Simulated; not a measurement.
## TaTiSe3S: relaxing a made-up structure

This structure for TaTiSe3S is made up. Its elements were placed in a known structure type with a cell scaled to their sizes. What cell does the guess relax to, and how far off was it?

Method: DFT, PBE, plane-wave PAW, files of the set soft_1, scalar-relativistic, no spin, cell and ions relaxed at zero pressure; PAW set soft_1.

## (1) Starting point

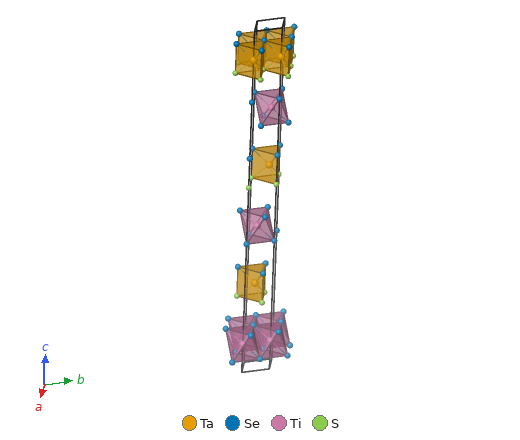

The cell as given, slightly off an axis (tantalum orange, selenium blue, titanium pink, sulfur green). This picture shows the conventional cell, with its axes. Bonds to atoms that aren't drawn are left out. Some periodic images of atoms are drawn too.

Coordinates:

```cif
data_structure
_symmetry_space_group_name_H-M 'P 1'
_symmetry_Int_Tables_number 1
_cell_length_a 13.4453
_cell_length_b 13.4453
_cell_length_c 13.4453
_cell_angle_alpha 14.403
_cell_angle_beta 14.403
_cell_angle_gamma 14.403
_cell_volume 130.92
loop_
_atom_site_label
_atom_site_type_symbol
_atom_site_fract_x
_atom_site_fract_y
_atom_site_fract_z
_atom_site_occupancy
Ta1 Ta 0.91557 0.91557 0.91557 1
Se2 Se 0.62623 0.62623 0.62623 1
Se3 Se 0.79137 0.79137 0.79137 1
Se4 Se 0.37583 0.37583 0.37583 1
Ti5 Ti 0.08340 0.08340 0.08340 1
S6 S 0.54103 0.54103 0.54103 1
```

## (2) Relaxing cell and atoms

The guessed cell has no reason to be at equilibrium. It is relaxed with the atoms, within the space group of the guess.

input.yaml reads:

```yaml
crystal:
  lattice:
    - [1.6855, 0.973123879, 13.303666667]
    - [-1.6855, 0.973123879, 13.303666667]
    - [0.0, -1.946247757, 13.303666667]
  atoms:
    - { symbol: Ta, position: [0.91556666, 0.91556666, 0.91556666] }
    - { symbol: Se, position: [0.626233327, 0.626233327, 0.626233327] }
    - { symbol: Se, position: [0.79136666, 0.79136666, 0.79136666] }
    - { symbol: Se, position: [0.375833327, 0.375833327, 0.375833327] }
    - { symbol: Ti, position: [0.083399993, 0.083399993, 0.083399993] }
    - { symbol: S, position: [0.541033327, 0.541033327, 0.541033327] }
kpoints:
  mp_grid: { grid: [9, 9, 9] }
scf:
  occupations: { method: fermi_dirac, width: 0.05 }
hamiltonian:
  xc: pbe
  pseudopotentials: { kind: paw, paw: { folder: soft_1 } }
relax:
  f_tol: 0.015
  max_steps: 70
  cell: {}
output:
  forces: true
  stress: true
```

On the command line:

```bash
$ dft run input.yaml --threads 4 --pin off --max-ram 10240MiB --backend cpu --events-out ev --progress --plain --runs-dir out
```

Numbers of over 12 decimals in the logs are rounded to 6 here.

The log of the run:

```text
basis.fft_grid_basis auto: the FFT boxes are laid along the combinations [[1, 0, -1], [0, 1, -1], [0, 0, 1]] of the cell's own vectors, 3.371, 3.371 and 13.445 Å long. The dense box has 24×24×90 points. Along the cell's own vectors, as sized, it would have 90×90×90, 14.06 times as many. Of the 6 symmetry operations that the crystal satisfies within crystal.symmetry.tolerance (time reversal apart; of a slab, those tha [...]
Engine: dft, aarch64-unknown-linux-gnu
Pseudopotentials: kind: paw
Pseudopotential: Ta, paw, valence charge 13, recommended cutoff 420 eV (normal), soft_1/Ta.paw
Pseudopotential: Se, paw, valence charge 16, recommended cutoff 420 eV (normal), soft_1/Se.paw
Pseudopotential: Ti, paw, valence charge 12, recommended cutoff 420 eV (normal), soft_1/Ti.paw
Pseudopotential: S, paw, valence charge 6, recommended cutoff 420 eV (normal), soft_1/S.paw
Functional definition: PBE
  parameter kappa = 0.804
  parameter beta = 0.066725
  exchange = pbe_x(kappa = kappa, mu = beta*pi^2/3)
  correlation = pbe_c(beta = beta)
Crystal: 6 atoms, lattice volume = 130.924 Å³
Basis set: ecut = 420 eV, 2583 PW (Γ), FFT grids on a1−a3, a2−a3, a3, exchange–correlation on 48×48×180 points (8 copies of the dense FFT grid, shifted against one another)
Bands: 48, of which v1, the nominal top of the filled ones, is band 40 counted from 1 (39 counted from 0)
Symmetry: 6 space group operations
Space group: R3m (ITA 160), of the structure as read, at distance tolerance 5.1e-5 Å
k-points: 85 of 729 (time reversal used)
Non-local potential: Ta, projectors of the file, l = 0: 3, l = 1: 2, l = 2: 2, l = 3: 1
Non-local potential: Se, projectors of the file, l = 0: 2, l = 1: 2, l = 2: 3, l = 3: 1
Non-local potential: Ti, projectors of the file, l = 0: 3, l = 1: 2, l = 2: 3, l = 3: 1
Non-local potential: S, projectors of the file, l = 0: 2, l = 1: 2, l = 2: 1
PAW form: soft (Blöchl's): semilocal exchange-correlation on the pseudo side does not see the compensation charge
PAW one-centre angular grid: Ta, 590 points (default); XC on 64 Gauss nodes
PAW one-centre angular grid: Se, 590 points (default); XC on 64 Gauss nodes
PAW one-centre angular grid: Ti, 590 points (default); XC on 64 Gauss nodes
PAW one-centre angular grid: S, 110 points (default); XC on 64 Gauss nodes
Initial density: superposition of atomic densities (chi_scale 0.1, normalization cell), built separately for each of the 2 bonded fragments (scf.initial_density.interfragment_charge_transfer: auto; true builds it for the cell as a whole; a typed value also counts as a typed key of the start: scf.initial_density.chi_scale says what that changes, if anything)
Initial wavefunctions: pseudopotential atomic-orbital guess
Functional: x = pbe(κ = 0.804, μ = 0.219515), c = pbe(β = 0.066725)
SCF iter   1: F=—  HF=-29759.798801 eV  |F-HF|=—  |Δ(HF+E_count)|=         —  Δρ=2.03e-1  dr2=1.90e2  ethr=3.10e-3  ⟨swp⟩=7.5  Hψ=15673  notcnv=0  defer=1
preconditioner: auto → LDOS  [metal: Δε(μ)=0.021 eV  Ē_g=6.754 eV  σ=0.050 eV  W_gap=0.10  n_scr=46 (ndim 8)  ℏωp=18.6 eV  f_vac=0.028  D(μ)=7.97/eV (n_scr^D=80)  β→1.0]
SCF iter   2: F=—  HF=-29748.640113 eV  |F-HF|=—  |Δ(HF+E_count)|=    1.12e1  Δρ=6.17e-2  dr2=1.02e1  ethr=3.10e-3  ⟨swp⟩=4.1  Hψ=10144  notcnv=0  defer=127
SCF iter   3: F=—  HF=-29748.436080 eV  |F-HF|=—  |Δ(HF+E_count)|=   2.04e-1  Δρ=1.86e-2  dr2=1.08e0  ethr=3.10e-3  ⟨swp⟩=4.9  Hψ=10099  notcnv=0  defer=130
SCF iter   4: F=—  HF=-29748.264078 eV  |F-HF|=—  |Δ(HF+E_count)|=   1.72e-1  Δρ=1.22e-2  dr2=4.59e-1  ethr=1.36e-3  ⟨swp⟩=3.3  Hψ=7143  notcnv=0  defer=156
SCF iter   5: F=—  HF=-29748.205803 eV  |F-HF|=—  |Δ(HF+E_count)|=   5.83e-2  Δρ=3.36e-3  dr2=5.60e-2  ethr=5.81e-4  ⟨swp⟩=2.4  Hψ=5722  notcnv=0  defer=138
SCF iter   6: F=—  HF=-29748.200631 eV  |F-HF|=—  |Δ(HF+E_count)|=   5.17e-3  Δρ=1.88e-3  dr2=9.60e-3  ethr=7.09e-5  ⟨swp⟩=2.3  Hψ=5262  notcnv=0  defer=138
SCF iter   7: F=—  HF=-29748.199572 eV  |F-HF|=—  |Δ(HF+E_count)|=   1.06e-3  Δρ=5.53e-4  dr2=1.65e-3  ethr=1.22e-5  ⟨swp⟩=2.0  Hψ=5330  notcnv=0  defer=138
SCF iter   8: F=—  HF=-29748.199459 eV  |F-HF|=—  |Δ(HF+E_count)|=   1.13e-4  Δρ=2.01e-4  dr2=1.55e-4  ethr=2.09e-6  ⟨swp⟩=2.0  Hψ=4789  notcnv=0  defer=138
SCF iter   9: F=—  HF=-29748.199457 eV  |F-HF|=—  |Δ(HF+E_count)|=   2.56e-6  Δρ=7.85e-5  dr2=1.11e-5  ethr=1.96e-7  ⟨swp⟩=2.0  Hψ=4695  notcnv=0  defer=138
SCF iter  10: F=—  HF=-29748.199435 eV  |F-HF|=—  |Δ(HF+E_count)|=   2.15e-5  Δρ=2.89e-5  dr2=2.95e-6  ethr=1.41e-8  ⟨swp⟩=2.0  Hψ=5451  notcnv=0  defer=138
SCF iter  11: F=—  HF=-29748.199435 eV  |F-HF|=—  |Δ(HF+E_count)|=   1.24e-8  Δρ=1.01e-5  dr2=3.61e-7  ethr=3.74e-9  ⟨swp⟩=2.0  Hψ=4827  notcnv=0  defer=138
SCF iter  12: F=-29748.199435 eV  HF=-29748.199435 eV  |F-HF|=6.06e-8  |Δ(HF+E_count)|=   2.10e-8  Δρ=3.97e-6  dr2=7.07e-8  ethr=1.27e-10  ⟨swp⟩=5.0  Hψ=13599  notcnv=0
SCF 1 converged in 12 iterations: F = -29748.199435 eV  dr2 = 7.07e-8
  greatest PAW one-centre occupation: 1.000 electrons in one spin orbital (limit 2), on the Se atom at site 1 (counted from 0), in its partial waves of l = 2
relax step   1: F+E_penalty+E_count = -29748.19943522 eV  Δ(F+E_penalty+E_count) = +0.000e0 eV  max|allowed force component| = 1.550e0 eV/Å  Δτ_max = 0.0000 Å  P = +0.120 GPa  Ω = 130.924 Å³  (12 SCF iters, dr2 threshold 1.00e-7 eV, accepted)
[... from here on, the SCF cycles and remarks between the steps are left out ...]
relax step   2: F+E_penalty+E_count = -29748.25363442 eV  Δ(F+E_penalty+E_count) = -5.420e-2 eV  max|allowed force component| = 1.422e0 eV/Å  Δτ_max = 0.1933 Å  P = +1.421 GPa  Ω = 140.012 Å³  energy of the carried Pulay correction = -1.292e-3 eV  (9 SCF iters, dr2 threshold 6.00e-7 eV, accepted)
relax step   3: F+E_penalty+E_count = -29748.39635905 eV  Δ(F+E_penalty+E_count) = -1.427e-1 eV  max|allowed force component| = 1.130e-1 eV/Å  Δτ_max = 0.1128 Å  P = -0.033 GPa  Ω = 137.525 Å³  energy of the carried Pulay correction = -9.470e-4 eV  (7 SCF iters, dr2 threshold 6.00e-7 eV, accepted)
relax step   4: F+E_penalty+E_count = -29748.39928669 eV  Δ(F+E_penalty+E_count) = -2.928e-3 eV  max|allowed force component| = 3.712e-2 eV/Å  Δτ_max = 0.0186 Å  P = +0.115 GPa  Ω = 138.463 Å³  energy of the carried Pulay correction = -1.078e-3 eV  (6 SCF iters, dr2 threshold 6.00e-7 eV, accepted)
relax step   5: F+E_penalty+E_count = -29748.40205245 eV  Δ(F+E_penalty+E_count) = -2.766e-3 eV  max|allowed force component| = 4.001e-2 eV/Å  Δτ_max = 0.0438 Å  P = +0.148 GPa  Ω = 141.166 Å³  energy of the carried Pulay correction = -1.450e-3 eV  (7 SCF iters, dr2 threshold 1.59e-7 eV, accepted)
relax step   6: F+E_penalty+E_count = -29748.40258608 eV  Δ(F+E_penalty+E_count) = -5.336e-4 eV  max|allowed force component| = 2.214e-2 eV/Å  Δτ_max = 0.0230 Å  P = +0.054 GPa  Ω = 142.829 Å³  energy of the carried Pulay correction = -1.675e-3 eV  (7 SCF iters, dr2 threshold 1.00e-7 eV, accepted)
relax step   7: F+E_penalty+E_count = -29748.40261504 eV  Δ(F+E_penalty+E_count) = -2.896e-5 eV  max|allowed force component| = 4.840e-3 eV/Å  Δτ_max = 0.0154 Å  P = +0.007 GPa  Ω = 143.804 Å³  energy of the carried Pulay correction = -1.806e-3 eV  (7 SCF iters, dr2 threshold 3.06e-8 eV, accepted)
relax step   8: F+E_penalty+E_count = -29748.40259025 eV  Δ(F+E_penalty+E_count) = +2.480e-5 eV  max|allowed force component| = 9.912e-4 eV/Å  Δτ_max = 0.0049 Å  P = -0.000 GPa  Ω = 144.056 Å³  energy of the carried Pulay correction = -1.839e-3 eV  (9 SCF iters, accepted)
relax step   9: F+E_penalty+E_count = -29748.40451135 eV  Δ(F+E_penalty+E_count) = -1.921e-3 eV  max|allowed force component| = 1.130e-3 eV/Å  Δτ_max = 0.0000 Å  P = -0.001 GPa  Ω = 144.056 Å³  stress off target by 5.01e-3 GPa  SCF on the basis re-selected at this cell (its energy is not comparable with the rows above)  (9 SCF iters)
basis re-selected at this cell: Δ(F+E_penalty+E_count) = -1.921e-3 eV, ΔP = -0.001 GPa vs the last step (what re-selecting the basis moved, of the pressure what is left beyond the Pulay correction that the steps carried, after the strain that the cell walked since its last selection, with what the two solves' SCF thresholds leave and, on support functions, any second-order correction that the steps lacked; it is no measure of the basis error at this ecutwfc). The dense FFT grid was sized anew with the basis: this SCF ran on 24×24×96 points, the steps before it on 24×24×90, so part of this shift can come from that change (see relax.cell in the input reference). [rest of the remark cut]
SCF converged after 9 iterations
Free energy (F): -29748.404511 eV
Harris-Foulkes:  -29748.404511 eV  (|F-HF|=3.64e-12)
Internal energy: -29748.372456 eV  (E = F + TS)
E sigma→0 (E₀):  -29748.388484 eV
Entropy (-TS):   -0.032055 eV (-5.342 meV/atom)
Fermi energy:    7.937652 eV
--- Per-component energies (eV) ---
  E_band       = -1616.440988
  E_kinetic    = 1108.359911
  E_local      = -12827.451436  (includes V_loc(G=0)·N_el)
  E_nonlocal   = -980.116003
  E_hartree    = 6332.367316
  E_xc         = -781.700511
  E_vxc        = -733.018178  (∫ρ·V_xc dr)
  E_paw        = -16344.352082  (= ΣΔE_a)
  E_vpaw       = -848.948844  (= ΣTr[D̂ρ^β])
  E_aug_tail   = -0.001076  (compensation charges beyond the density's cutoff)
  E_ewald      = -6255.478576
  E_smearing   = -0.032055  (= −TS)
  E_closure    = -0.000000  (closes the sum)
  Σ components = -29748.404511   (vs F -29748.404511, Δ=0.00e0)
--- Forces (eV/Å), atoms counted from 1 ---
  atom   1  Ta     0.00000000     0.00000000     0.00072249
  atom   2  Se     0.00000000    -0.00000000    -0.00113011
  atom   3  Se     0.00000000     0.00000000     0.00056808
  atom   4  Se    -0.00000000     0.00000000     0.00034573
  atom   5  Ti     0.00000000    -0.00000000    -0.00080795
  atom   6  S      0.00000000     0.00000000     0.00030070
  max |Σ_I F_I| component: 1.07e-6 eV/Å
--- Stress (GPa, compression-positive) ---
       -0.004091       0.000000       0.000000
        0.000000      -0.004091       0.000000
        0.000000       0.000000       0.005006
  P = ⅓ Tr σ = -0.0011 GPa (-0.011 kbar)
--- Relaxed structure (8 steps of the walk, 8 accepted, 1 SCFs on fresh bases) ---
  F+E_penalty+E_count = -29748.40451135 eV   max|allowed force component| = 1.130e-3 eV/Å   (the final SCF, on the basis selected at the relaxed cell)
  cell:  # Å, volume = 144.0556 Å³
    - [1.727542, 0.997397, 13.934206]
    - [-1.727542, 0.997397, 13.934206]
    - [0, -1.994794, 13.934206]
  atoms:
    - { symbol: Ta, position: [0.913463, 0.913463, 0.913463] }
    - { symbol: Se, position: [0.621015, 0.621015, 0.621015] }
    - { symbol: Se, position: [0.789442, 0.789442, 0.789442] }
    - { symbol: Se, position: [0.380228, 0.380228, 0.380228] }
    - { symbol: Ti, position: [0.084839, 0.084839, 0.084839] }
    - { symbol: S, position: [0.544447, 0.544447, 0.544447] }
```

The job ended after 2.1 min (4 threads of Arm Neoverse V1, shared host; peak memory 0.78 GiB; 8.4 min of CPU time).

This run has no spin polarisation although its electron count is odd.

Relaxation path:

```tsv
step	energy less that of the first step (eV)	largest force component (eV/Å)	pressure (GPa)	volume (Å³)
1	0.0000	1.5501	0.12	130.92
2	-0.0542	1.4221	1.42	140.01
3	-0.1969	0.1130	-0.03	137.53
4	-0.1999	0.0371	0.11	138.46
5	-0.2026	0.0400	0.15	141.17
6	-0.2032	0.0221	0.05	142.83
7	-0.2032	0.0048	0.01	143.80
8	-0.2032	0.0010	0.00	144.06
9*	-0.2051	0.0011	0.00	144.06
```

Relaxation steps marked * repeat the geometry before them on a plane-wave basis chosen anew for their cell, so energy and pressure can jump there.

The run keeps the 6 symmetry operations that it works with, so distortions that break them were not tested.

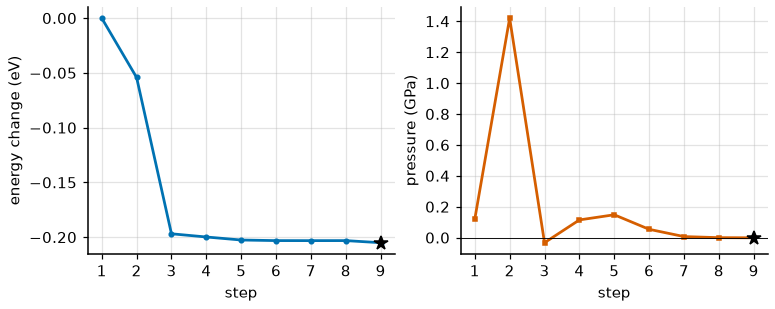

Energy and pressure along the relaxation. Stars mark steps on a basis chosen anew.

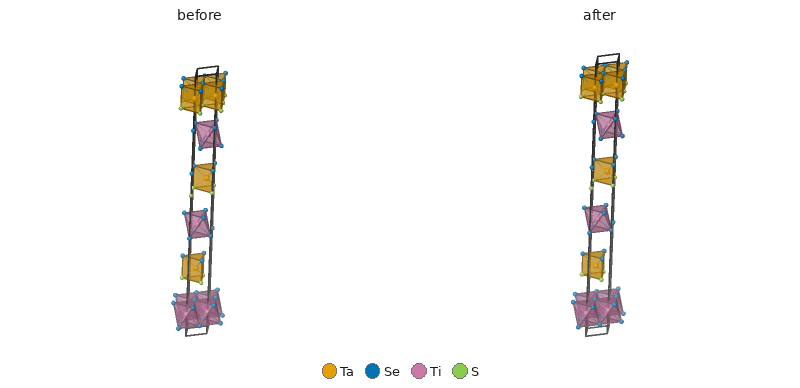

The structure before and after the relaxation, drawn at the same scale. Bonds to atoms that aren't drawn are left out.

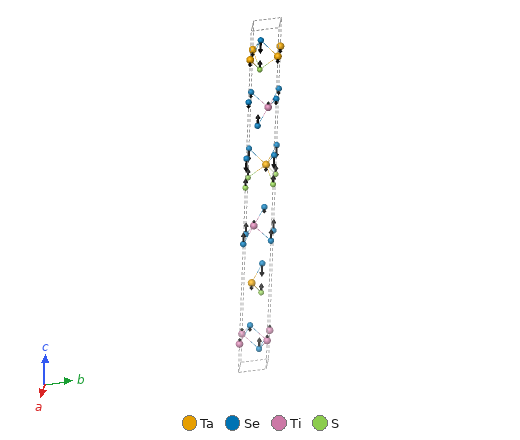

Displacements in the relaxation, exaggerated, measured against the changing cell; the longest in the cell stands for 0.22 Å. Bonds to atoms that aren't drawn are left out. Some periodic images of atoms are drawn too.

```tsv
conventional cell, symmetrised	before	after	change
a (Å)	3.371	3.455	+2.5 %
b (Å)	3.371	3.455	+2.5 %
c (Å)	39.911	41.803	+4.7 %
volume (Å³/atom)	21.82	24.01	+10.0 %
```

The atoms that moved most (Å, as changes of fractional coordinates times the final cell):

```tsv
atom	dx	dy	dz	length
Se2	0.000	0.000	-0.218	0.218
Se4	0.000	0.000	0.184	0.184
S6	0.000	0.000	0.143	0.143
Ta1	0.000	0.000	-0.088	0.088
Se3	0.000	0.000	-0.080	0.080
Ti5	0.000	0.000	0.060	0.060
```

Final coordinates:

```cif
data_structure
_symmetry_space_group_name_H-M 'P 1'
_symmetry_Int_Tables_number 1
_cell_length_a 14.0763
_cell_length_b 14.0763
_cell_length_c 14.0763
_cell_angle_alpha 14.099
_cell_angle_beta 14.099
_cell_angle_gamma 14.099
_cell_volume 144.06
loop_
_atom_site_label
_atom_site_type_symbol
_atom_site_fract_x
_atom_site_fract_y
_atom_site_fract_z
_atom_site_occupancy
Ta1 Ta 0.91346 0.91346 0.91346 1
Se2 Se 0.62102 0.62102 0.62102 1
Se3 Se 0.78944 0.78944 0.78944 1
Se4 Se 0.38023 0.38023 0.38023 1
Ti5 Ti 0.08484 0.08484 0.08484 1
S6 S 0.54445 0.54445 0.54445 1
```

Numbers from this step:

| Quantity | Value |
| --- | --- |
| free energy | -29748.4045 eV |
| energy at zero smearing | -29748.3885 eV |
| smearing term TS | 0.03205 eV |
| Fermi energy | 7.938 eV |
| electrons | 79 |
| symmetry operations | 6 |
| pressure | -0.001058 GPa |

Shortest distances by pair of elements, guess and relaxed (not always the same contact):

```tsv
pair	guess (Å)	relaxed (Å)
S–Ta	2.548	2.491
Se–Ti	2.540	2.548
Se–Ta	2.621	2.627
S–Se	3.400	3.201
Ta–Ta	3.371	3.455
```

The relaxation ends with a largest force component of 0.0011 eV/Å and a pressure of 0.00 GPa.

## (3) Outcome

- space group, relaxed: R3m
- conventional cell: a = 3.455, b = 3.455, c = 41.803 Å; α = 90.0°, β = 90.0°, γ = 120.0°
- volume per atom: 24.01 Å³ (guess 21.82)

What this shows: TaTiSe3S relaxes to R3m with a = 3.455, b = 3.455 and c = 41.803 Å. The guessed volume was 9 % too small. The space group R3m was held in the relaxation, so the end point is a stationary structure within it and may be a saddle against distortions or other arrangements. Mesh and cutoff weren't tested. Spin-orbit coupling is left out, which can matter for elements this heavy. No dispersion term is used, so weakly bound directions may come out too long. The runs have no spin, and magnetism wasn't tested. Nothing here tests whether the compound is stable against decomposition.

[Logs are printed without paths, hosts, clocks, repeated set-up lines and the standing remarks that a program may print on its own settings, such as how far it seeks lower states.]

[Hosts, paths, dates, database ids (printed as entryN), source tags and the programs' standing remarks are cut or masked in the printed files.]
